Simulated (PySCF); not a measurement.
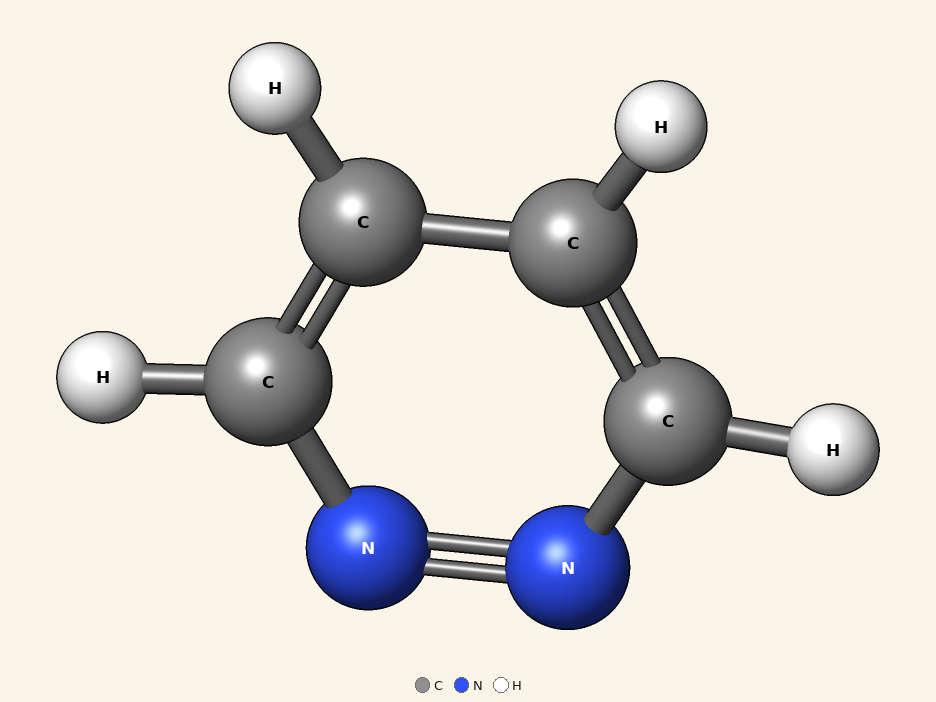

The picture shows a molecular structure as a ball-and-stick model.

The geometry was computed by an optimisation with PBE0-D3(BJ)/def2-SVP. No frequency run is at hand to confirm it as a minimum.

**Which formula does it have?**

C4H4N2, 10 atoms: 4 carbon, 4 hydrogen and 2 nitrogen.

**Does it have rings?**

Independent rings (smallest set): 1 of 6 members, 1 of them aromatic.

**Give the symmetry (Schoenflies symbol).**

C2v.

**How many sets of symmetry-equivalent atoms are there?**

5: 2 C, 2 C, 2 N, 2 H, 2 H.

The PBE0-D3(BJ)/def2-SVP geometry optimisation behind this (10 atoms in its input) needed 23 s of wall time on one thread (processor not recorded).
